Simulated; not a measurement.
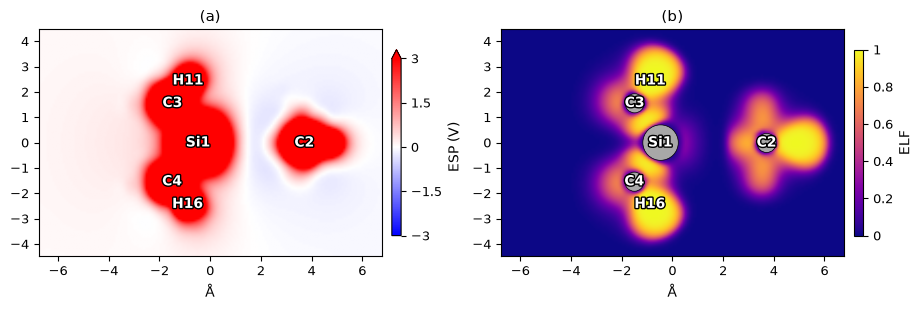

*C$_{2}$H$_{7}$FSi···CH$_{4}$. (a) molecular electrostatic potential; (b) electron localisation function on the plane of atoms C3, Si1 and C4. Grey discs cover the atomic cores in the ELF map.*

The product side of a reaction path; geometry: PBE0-D4/def2-TZVP.

Theory: RKS PBE0-D4/def2-TZVPP.

```yaml
atoms:
  - { symbol: Si, position_ang: [0.3482, -0.3853, -0.6456] }
  - { symbol: C, position_ang: [-1.3870, 1.5478, 2.6360] }
  - { symbol: C, position_ang: [-0.2073, -2.0427, -1.2711] }
  - { symbol: C, position_ang: [1.7081, 0.3524, -1.6720] }
  - { symbol: H, position_ang: [-0.8037, 0.5511, -0.5546] }
  - { symbol: H, position_ang: [-0.5479, 0.8607, 2.5338] }
  - { symbol: F, position_ang: [0.9026, -0.5777, 0.8538] }
  - { symbol: H, position_ang: [-1.1964, 2.4442, 2.0459] }
  - { symbol: H, position_ang: [-2.2964, 1.0666, 2.2759] }
  - { symbol: H, position_ang: [-1.5127, 1.8230, 3.6831] }
  - { symbol: H, position_ang: [-0.9758, -2.4677, -0.6213] }
  - { symbol: H, position_ang: [-0.6296, -1.9498, -2.2757] }
  - { symbol: H, position_ang: [0.6275, -2.7464, -1.3185] }
  - { symbol: H, position_ang: [2.5699, -0.3176, -1.7251] }
  - { symbol: H, position_ang: [1.3593, 0.5372, -2.6919] }
  - { symbol: H, position_ang: [2.0410, 1.3046, -1.2527] }
```

Question: What do the fields say about this system?

Answer: The plane passes through Si, C and H nuclei.
C–Si (1.86 Å): the ELF peaks at about 0.95 between the atoms, as expected for localised, covalent bonding.
C–H (1.09 Å): the ELF climbs to about 1 towards the hydrogen, as it does in any bond to H (a covalent bond by its length).
Outside the dense part of the complex the potential is most negative (−0.3 V) near H6, which lies off the plane.

Timing: the PBE0-D4/def2-TZVPP run behind this (16 atoms in its input) took 6.5 s of wall time on 8 threads of Intel Xeon at 2.5 GHz. The command was `dft run in.yaml --threads 8 --pin off --events-out ev --progress --plain --max-ram 19148MiB`. The host was shared with other jobs. The program was a development build.
